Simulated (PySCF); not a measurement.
# Geometry relaxation of Si$_{3}$H$_{6}$ClF

- system: Si$_{3}$H$_{6}$ClF, SMILES F[Si]([SiH3])([SiH3])Cl
- method: PBE0-D3(BJ)/def2-SVP geometry optimisation, gas phase (PySCF 2.14.0)

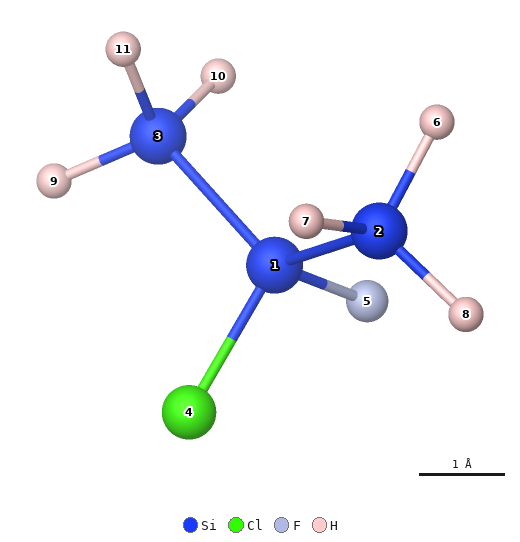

Fig. 1: The input geometry (ball-and-stick view, seen at a tilt; atoms are numbered from 1 in the order of the input).

## Input file
```
{"job": {"xc": "PBE0", "basis": "def2-SVP", "d3": "d3bj", "grid": 2, "kind": "geom", "shake": 0.01}, "charge": 0, "multiplicity": 1}
Si    -0.556769    -0.112496    -0.414829
Si     0.835005    -1.915925    -0.151742
Si    -0.284485     1.999079     0.552413
Cl    -2.486245    -0.689657    -0.159975
F     -0.549452     0.203107    -2.034692
H      2.226599    -1.460691    -0.293139
H      0.705478    -2.482560     1.193213
H      0.645243    -2.994499    -1.113639
H     -1.503723     2.687487     0.970534
H      0.463460     2.904706    -0.319117
H      0.537576     1.832950     1.781272
```

The first line tells a small driver script what to run in PySCF; the rest is the geometry in Å.

Hardware: 1 CPU thread, shared host.

Launch command:
```bash
OMP_NUM_THREADS=1 python <driver script> task.json out
```

## The program's output
```
step   0  E = -1431.10938699  max force = 0.027100
step   1  E = -1431.11790289  max force = 0.004887
step   2  E = -1431.11827746  max force = 0.001619
step   3  E = -1431.11850871  max force = 0.001816
step   4  E = -1431.11861847  max force = 0.002389
step   5  E = -1431.11881140  max force = 0.001913
step   6  E = -1431.11895416  max force = 0.001623
step   7  E = -1431.11918014  max force = 0.001778
step   8  E = -1431.11942183  max force = 0.003580
step   9  E = -1431.11965644  max force = 0.003780
step  10  E = -1431.11978050  max force = 0.001881
step  11  E = -1431.11980719  max force = 0.000310
step  12  E = -1431.11981143  max force = 0.000157
optimisation converged
```

## Trajectory as extended XYZ (Å, eV, eV/Å), 13 frames, from step=0 to step=12
```
11
Properties=species:S:1:pos:R:3:forces:R:3 step=0 energy=-38942.46997
Si   -0.5568   -0.1125   -0.4148   -0.2810   0.7796  -1.3936
Si    0.8350   -1.9159   -0.1517    0.5185   0.0085   0.3865
Si   -0.2845    1.9991    0.5524    0.5745  -0.3168   0.6317
Cl   -2.4863   -0.6897   -0.1600   -0.8806  -0.4152   0.4953
F    -0.5494    0.2031   -2.0347    0.3646  -0.0128   0.2473
H     2.2266   -1.4607   -0.2931    0.4560   0.2378  -0.0593
H     0.7055   -2.4826    1.1932   -0.1399  -0.1557   0.5619
H     0.6452   -2.9945   -1.1136   -0.3561  -0.3546  -0.5596
H    -1.5037    2.6875    0.9705   -0.6937   0.0546   0.0199
H     0.4635    2.9047   -0.3191    0.3159   0.2293  -0.5270
H     0.5376    1.8330    1.7813    0.1218  -0.0546   0.1967
11
Properties=species:S:1:pos:R:3:forces:R:3 step=1 energy=-38942.70170
Si   -0.6236   -0.0922   -0.5091   -0.2513   0.0239  -0.0542
Si    0.8531   -1.8531   -0.1188    0.0954  -0.0536   0.0811
Si   -0.2286    1.9503    0.5773    0.0354  -0.0009   0.1483
Cl   -2.5719   -0.7320   -0.1421    0.2116   0.0326   0.0577
F    -0.5490    0.2117   -2.1084    0.0170   0.0401  -0.1283
H     2.2550   -1.3591   -0.2624    0.0294   0.0289  -0.0409
H     0.6859   -2.3850    1.2637   -0.0545  -0.0156   0.0462
H     0.5926   -2.9214   -1.1223   -0.0177  -0.0749  -0.0333
H    -1.5195    2.5846    0.9656   -0.0499   0.0519  -0.0336
H     0.5456    2.8332   -0.3417   -0.0028   0.0320  -0.0580
H     0.5919    1.7343    1.8085   -0.0126  -0.0644   0.0149
11
Properties=species:S:1:pos:R:3:forces:R:3 step=2 energy=-38942.71189
Si   -0.6202   -0.0845   -0.5271   -0.0789   0.0211  -0.0827
Si    0.8568   -1.8534   -0.1209    0.0468  -0.0166   0.0215
Si   -0.2296    1.9507    0.5816    0.0140   0.0017   0.0578
Cl   -2.5517   -0.7317   -0.1230    0.0833   0.0006   0.0324
F    -0.5560    0.2212   -2.1297   -0.0099   0.0116   0.0047
H     2.2610   -1.3624   -0.2759   -0.0041  -0.0079  -0.0171
H     0.6765   -2.3656    1.2707   -0.0270   0.0117  -0.0029
H     0.5899   -2.9396   -1.1098   -0.0011  -0.0148   0.0155
H    -1.5245    2.5891    0.9619    0.0030   0.0159  -0.0297
H     0.5477    2.8407   -0.3326   -0.0054   0.0079   0.0019
H     0.5815    1.7068    1.8148   -0.0208  -0.0312  -0.0015
11
Properties=species:S:1:pos:R:3:forces:R:3 step=3 energy=-38942.71818
Si   -0.6163   -0.0743   -0.5546    0.0934   0.0156  -0.0520
Si    0.8618   -1.8468   -0.1278   -0.0114   0.0316  -0.0354
Si   -0.2290    1.9464    0.5856   -0.0044  -0.0105  -0.0395
Cl   -2.5238   -0.7362   -0.0964   -0.0565  -0.0336   0.0081
F    -0.5745    0.2341   -2.1583   -0.0359  -0.0030   0.0681
H     2.2693   -1.3712   -0.3013   -0.0059  -0.0238   0.0046
H     0.6650   -2.3186    1.2764    0.0030   0.0200  -0.0059
H     0.5829   -2.9617   -1.0829    0.0033   0.0095   0.0210
H    -1.5253    2.5919    0.9507    0.0138  -0.0022  -0.0111
H     0.5627    2.8490   -0.3053    0.0138  -0.0036   0.0348
H     0.5585    1.6586    1.8239   -0.0132  -0.0001   0.0073
11
Properties=species:S:1:pos:R:3:forces:R:3 step=4 energy=-38942.72117
Si   -0.6153   -0.0689   -0.5706    0.1229   0.0072  -0.0138
Si    0.8649   -1.8389   -0.1361   -0.0262   0.0313  -0.0434
Si   -0.2270    1.9410    0.5871   -0.0103  -0.0084  -0.0546
Cl   -2.5102   -0.7431   -0.0819   -0.0809  -0.0358  -0.0003
F    -0.5945    0.2424   -2.1731   -0.0385   0.0000   0.0523
H     2.2754   -1.3792   -0.3246   -0.0043  -0.0186   0.0091
H     0.6649   -2.2786    1.2782    0.0155   0.0175  -0.0032
H     0.5745   -2.9740   -1.0634    0.0009   0.0131   0.0141
H    -1.5229    2.5955    0.9371    0.0107  -0.0050  -0.0047
H     0.5865    2.8504   -0.2768    0.0218  -0.0110   0.0342
H     0.5352    1.6248    1.8342   -0.0115   0.0096   0.0104
11
Properties=species:S:1:pos:R:3:forces:R:3 step=5 energy=-38942.72642
Si   -0.6155   -0.0592   -0.5984    0.0984  -0.0165   0.0578
Si    0.8709   -1.8208   -0.1591   -0.0296   0.0075  -0.0335
Si   -0.2213    1.9277    0.5917   -0.0213   0.0035  -0.0380
Cl   -2.4877   -0.7607   -0.0540   -0.0620  -0.0162  -0.0098
F    -0.6458    0.2613   -2.1959   -0.0260   0.0094  -0.0091
H     2.2860   -1.3974   -0.3872   -0.0001   0.0024   0.0063
H     0.6819   -2.1890    1.2770    0.0293   0.0060   0.0015
H     0.5499   -2.9958   -1.0232   -0.0080   0.0117  -0.0026
H    -1.5130    2.6117    0.8954    0.0011  -0.0022  -0.0012
H     0.6583    2.8384   -0.2019    0.0289  -0.0233   0.0153
H     0.4676    1.5551    1.8656   -0.0107   0.0177   0.0131
11
Properties=species:S:1:pos:R:3:forces:R:3 step=6 energy=-38942.73030
Si   -0.6169   -0.0542   -0.6091    0.0302  -0.0322   0.0835
Si    0.8751   -1.8096   -0.1806   -0.0107  -0.0128  -0.0122
Si   -0.2172    1.9182    0.5984   -0.0267   0.0100  -0.0010
Cl   -2.4771   -0.7731   -0.0338   -0.0130   0.0094  -0.0102
F    -0.6864    0.2759   -2.2017   -0.0060   0.0140  -0.0506
H     2.2897   -1.4103   -0.4486    0.0015   0.0172  -0.0035
H     0.7153   -2.1287    1.2708    0.0277  -0.0065   0.0038
H     0.5247   -3.0081   -0.9985   -0.0143   0.0054  -0.0111
H    -1.5010    2.6373    0.8481   -0.0042   0.0048  -0.0062
H     0.7293    2.8103   -0.1359    0.0270  -0.0248  -0.0043
H     0.3959    1.5136    1.9011   -0.0115   0.0156   0.0119
11
Properties=species:S:1:pos:R:3:forces:R:3 step=7 energy=-38942.73645
Si   -0.6199   -0.0495   -0.6098   -0.0914  -0.0474   0.0853
Si    0.8813   -1.7991   -0.2167    0.0322  -0.0304   0.0217
Si   -0.2130    1.9066    0.6141   -0.0293   0.0124   0.0570
Cl   -2.4680   -0.7866   -0.0006    0.0652   0.0451  -0.0059
F    -0.7423    0.2967   -2.1949    0.0256   0.0167  -0.0845
H     2.2865   -1.4284   -0.5614    0.0010   0.0294  -0.0214
H     0.7943   -2.0569    1.2531    0.0145  -0.0254   0.0056
H     0.4789   -3.0222   -0.9696   -0.0192  -0.0067  -0.0164
H    -1.4711    2.6972    0.7506   -0.0059   0.0158  -0.0184
H     0.8507    2.7384   -0.0226    0.0199  -0.0163  -0.0288
H     0.2541    1.4751    1.9680   -0.0125   0.0068   0.0057
11
Properties=species:S:1:pos:R:3:forces:R:3 step=8 energy=-38942.74303
Si   -0.6235   -0.0486   -0.5939   -0.1841  -0.0457   0.0569
Si    0.8871   -1.7974   -0.2519    0.0666  -0.0259   0.0411
Si   -0.2120    1.9004    0.6353   -0.0198   0.0073   0.0872
Cl   -2.4659   -0.7905    0.0364    0.1132   0.0593  -0.0008
F    -0.7831    0.3134   -2.1730    0.0493   0.0120  -0.0731
H     2.2715   -1.4422   -0.6857   -0.0042   0.0279  -0.0334
H     0.8948   -2.0193    1.2264   -0.0034  -0.0362   0.0049
H     0.4308   -3.0321   -0.9523   -0.0163  -0.0159  -0.0150
H    -1.4224    2.7727    0.6315   -0.0011   0.0209  -0.0278
H     0.9679    2.6417    0.1001    0.0107  -0.0001  -0.0386
H     0.0861    1.4731    2.0372   -0.0110  -0.0035  -0.0015
11
Properties=species:S:1:pos:R:3:forces:R:3 step=9 energy=-38942.74941
Si   -0.6282   -0.0524   -0.5618   -0.1944  -0.0183   0.0163
Si    0.8914   -1.8058   -0.2767    0.0643  -0.0050   0.0362
Si   -0.2151    1.9022    0.6576    0.0080  -0.0059   0.0690
Cl   -2.4730   -0.7824    0.0719    0.1044   0.0399   0.0050
F    -0.7946    0.3209   -2.1397    0.0560  -0.0017  -0.0306
H     2.2462   -1.4440   -0.7920   -0.0095   0.0144  -0.0298
H     0.9909   -2.0351    1.1972   -0.0180  -0.0304   0.0006
H     0.3912   -3.0355   -0.9561   -0.0052  -0.0160  -0.0088
H    -1.3652    2.8423    0.5167    0.0045   0.0164  -0.0262
H     1.0513    2.5485    0.2001   -0.0018   0.0165  -0.0267
H    -0.0635    1.5124    2.0929   -0.0083  -0.0098  -0.0050
11
Properties=species:S:1:pos:R:3:forces:R:3 step=10 energy=-38942.75279
Si   -0.6326   -0.0579   -0.5350   -0.0967   0.0106  -0.0045
Si    0.8919   -1.8165   -0.2791    0.0251   0.0122   0.0123
Si   -0.2188    1.9094    0.6674    0.0249  -0.0169   0.0165
Cl   -2.4822   -0.7713    0.0896    0.0450   0.0096   0.0076
F    -0.7757    0.3151   -2.1169    0.0324  -0.0106   0.0051
H     2.2294   -1.4326   -0.8241   -0.0064   0.0002  -0.0118
H     1.0254   -2.0847    1.1853   -0.0161  -0.0136  -0.0028
H     0.3795   -3.0316   -0.9777    0.0040  -0.0064  -0.0024
H    -1.3452    2.8681    0.4683    0.0038   0.0069  -0.0129
H     1.0691    2.5196    0.2175   -0.0091   0.0162  -0.0042
H    -0.1092    1.5535    2.1149   -0.0070  -0.0081  -0.0030
11
Properties=species:S:1:pos:R:3:forces:R:3 step=11 energy=-38942.75351
Si   -0.6349   -0.0592   -0.5272   -0.0159   0.0084  -0.0039
Si    0.8911   -1.8194   -0.2773    0.0001   0.0127  -0.0021
Si   -0.2189    1.9121    0.6686    0.0158  -0.0088  -0.0070
Cl   -2.4834   -0.7676    0.0977    0.0048  -0.0002   0.0042
F    -0.7641    0.3102   -2.1113    0.0066  -0.0088   0.0085
H     2.2246   -1.4266   -0.8258   -0.0009  -0.0036   0.0009
H     1.0253   -2.1059    1.1833   -0.0064  -0.0048  -0.0017
H     0.3801   -3.0288   -0.9878    0.0046   0.0003  -0.0010
H    -1.3425    2.8719    0.4574    0.0012   0.0017  -0.0024
H     1.0684    2.5211    0.2147   -0.0053   0.0064   0.0047
H    -0.1143    1.5635    2.1179   -0.0045  -0.0033  -0.0003
11
Properties=species:S:1:pos:R:3:forces:R:3 step=12 energy=-38942.75363
Si   -0.6355   -0.0589   -0.5267    0.0081   0.0026  -0.0006
Si    0.8906   -1.8190   -0.2771   -0.0043   0.0059  -0.0031
Si   -0.2178    1.9124    0.6678    0.0048  -0.0008  -0.0071
Cl   -2.4825   -0.7667    0.1013   -0.0042   0.0001   0.0017
F    -0.7623    0.3080   -2.1113   -0.0033  -0.0053   0.0019
H     2.2246   -1.4258   -0.8237    0.0013  -0.0017   0.0043
H     1.0210   -2.1101    1.1830   -0.0020  -0.0021  -0.0007
H     0.3816   -3.0275   -0.9909    0.0024   0.0016  -0.0020
H    -1.3411    2.8723    0.4549    0.0002  -0.0001   0.0006
H     1.0687    2.5240    0.2158   -0.0005   0.0008   0.0042
H    -0.1160    1.5625    2.1170   -0.0025  -0.0010   0.0009
```

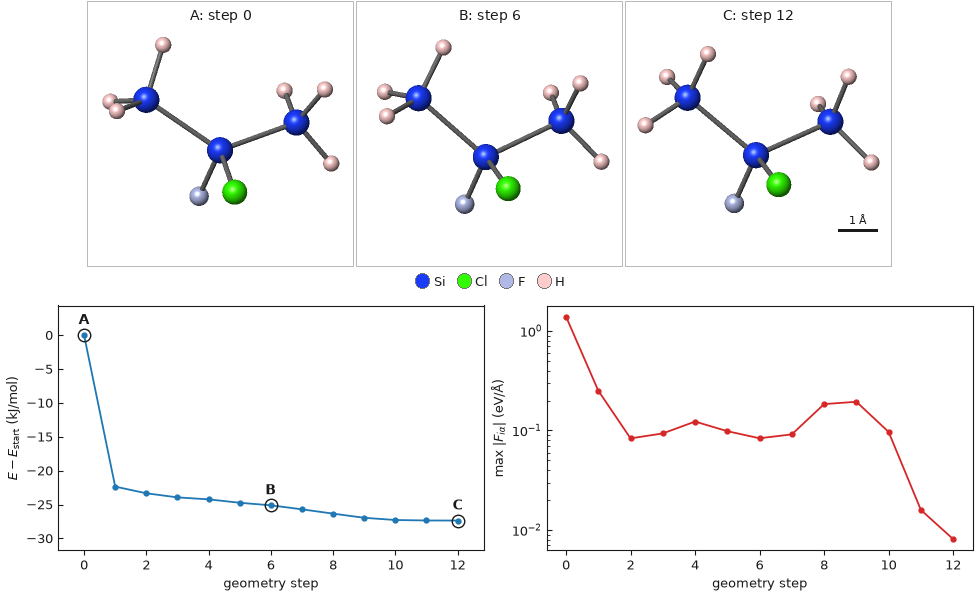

Fig. 2: Frames of the relaxation (ball-and-stick view, seen at a tilt) above the curves, on which the letters mark them (steps are counted from 0).

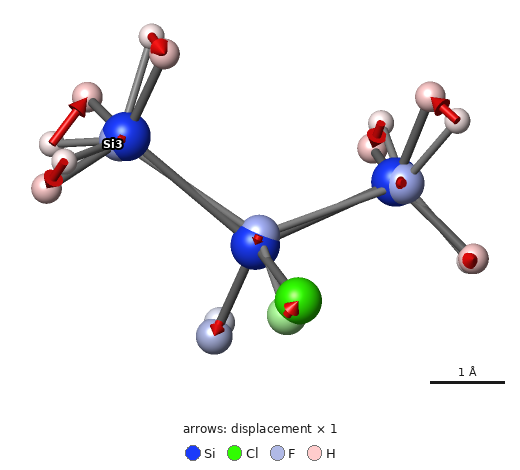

Fig. 3: Start (faint) and end (solid) with the displacements as red arrows, at true length (ball-and-stick view, seen at a tilt). The two geometries are laid on each other by the best rigid fit. The largest move after the best rigid fit is that of H10, 0.82 Å. Largest moves by element: H 0.82 Å, Cl 0.29 Å, F 0.22 Å, Si 0.16 Å. Among the contacts that change: Si1–Si2 2.293 → 2.343 Å, Si1–Cl4 2.030 → 2.075 Å, Si2–H8 1.458 → 1.493 Å, Si2–H6 1.471 → 1.494 Å. Among the angles that change: Si2–Si1–Si3 126.3° → 117.5°, Cl4–Si1–F5 100.5° → 107.5°, Si1–Si3–H9 116.5° → 109.5°. Over 12 geometry steps the energy falls by 27.4 kJ/mol. The largest force component goes from 1.4 to 0.0081 eV/Å. (Atoms are counted from 1 in the order of the input.)

## Key numbers

- outcome: converged
- total energy: −1431.119811 hartree
- dipole moment: 1.69 D
- point group: C1
- wall time: 79 s
- peak memory: 0.6 GiB

Hardware: one thread of Intel Xeon Platinum 8488C. The machine was shared with other jobs.
